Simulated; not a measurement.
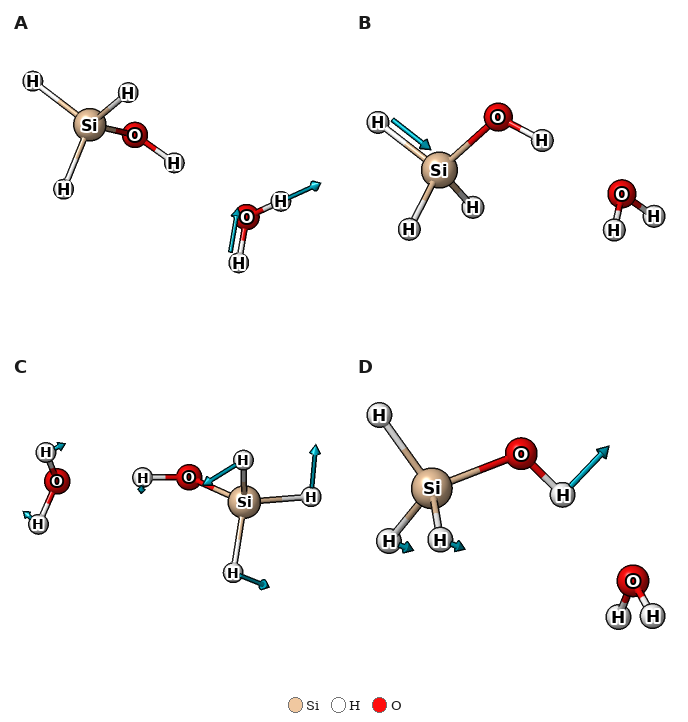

4 normal modes of one molecule or complex, as arrows. Harmonic vibrations computed with RKS PBE0-D4/def2-TZVP at a stationary point of the same level.

Match the panels to the wavenumbers 59 cm⁻¹, 1036 cm⁻¹, 2245 cm⁻¹, 3955 cm⁻¹.

Answer. A: 3955 cm⁻¹, out-of-phase stretching of 2 O–H bonds
B: 2245 cm⁻¹, Si–H stretching
C: 59 cm⁻¹
D: 1036 cm⁻¹, H–O–Si bending

Timing: the PBE0-D4/def2-TZVP vibrational analysis behind this (9 atoms in its input) took 85 s of wall time on 2 threads (processor not recorded). The program was a development build.
